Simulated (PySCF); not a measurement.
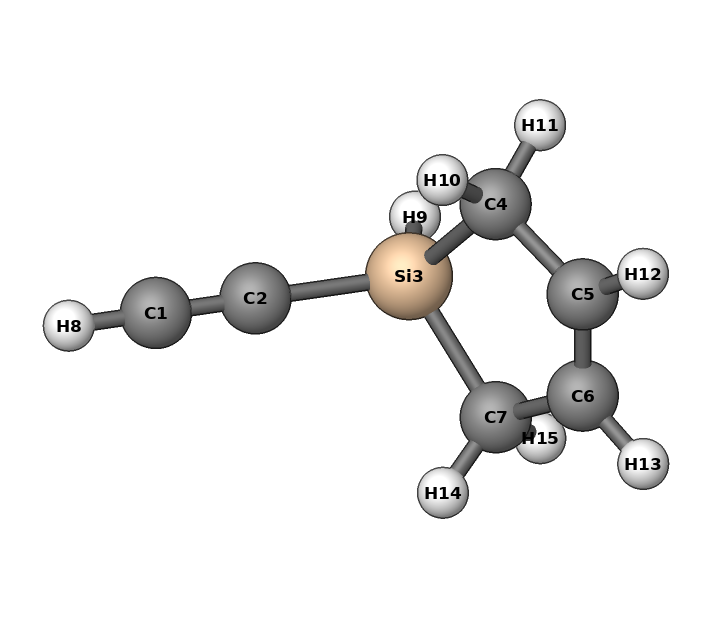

Computed geometry: GFN2-xTB optimisation. No frequency run is at hand to confirm it as a minimum. Properties computed with GIAO PBE0/pcSseg-1 NMR shielding, non-relativistic, gas phase (PySCF 2.14.0). Principal shieldings σ11 ≤ σ22 ≤ σ33, span Ω = σ33 − σ11, skew κ = 3(σiso − σ22)/Ω.

Which C atom has the most anisotropic shielding?

Answer. C2, with a span of 292 ppm.

Give the shielding tensors of the C atoms.

```
  atom    σ11    σ22    σ33   σiso      Ω      κ
    C1    0.7    0.9  246.5   82.7  245.8   1.00
    C2   −1.2    1.2  290.9   97.0  292.1   0.98
C4, C7  151.7  157.5  185.6  164.9   33.9   0.66
C5, C6  −60.5   66.5  139.9   48.6  200.3  −0.27
```

Shieldings and span in ppm.

The geometry is semi-empirical. Around Si such bond lengths and angles can be off by a tenth of an ångström or more and by several degrees, and values that hang on the shape move with them.

Cost: the PBE0/pcSseg-1 NMR shielding run behind this (15 atoms in its input) took 75 s of wall time on one thread (processor not recorded).
